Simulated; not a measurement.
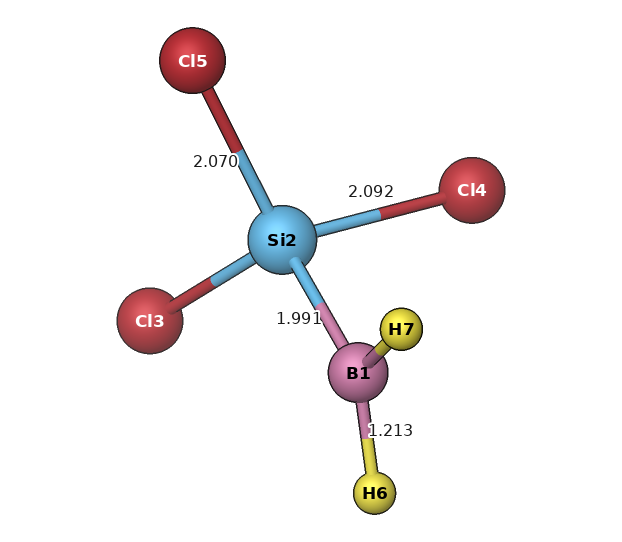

Bond lengths are marked in Å; every bond is drawn as one stick. The computed structure is the end point of a PBE-D4/def2-SVP optimisation. No frequency run is at hand to confirm it as a minimum.

Assign a bond order to each marked bond.

B1–Si2 single; B1–H6 single; Si2–Cl4 single; Si2–Cl5 single.

Write the SMILES.

B[Si](Cl)(Cl)Cl

Cost: a run of the calculation behind this (7 atoms in its input) took 9.5 s of wall time on 4 threads of Intel Xeon Platinum 8581C. The host was shared with other jobs. The program was a development build.
